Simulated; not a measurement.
# Ionisation energy of 1T-MgF₂ bilayer

1T-MgF₂ bilayer between vacuum on both sides (PBE-D4, 18 × 18 k-points in the plane). The curve is the electrostatic potential energy of an electron, averaged over planes parallel to the surface; zero is the valence edge.

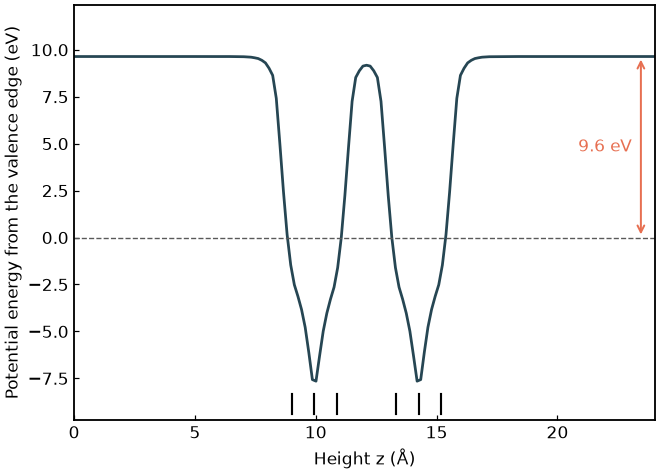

Away from the layers the potential is flat, and its height above the valence edge is the ionisation energy: 9.6 eV on both faces. The ticks at the foot mark the six atomic layers, 6.2 Å from the first to the last. Near the atoms the curve depends on how their cores are smoothed; only its flat parts count here. PBE puts the valence edge too high as a rule, so measured ionisation energies tend to be larger. The sheet is a model: the run doesn't tell whether it can be made.

Unless a measurement is named, the values are calculated.

Cost of the run (SCF, bands and DOS, PBE-D4, MgF2, 6 atoms, k-mesh 18×18×1, cutoff 420 eV): 1.8 min of wall time on 2 threads of Arm Neoverse N1, shared host.
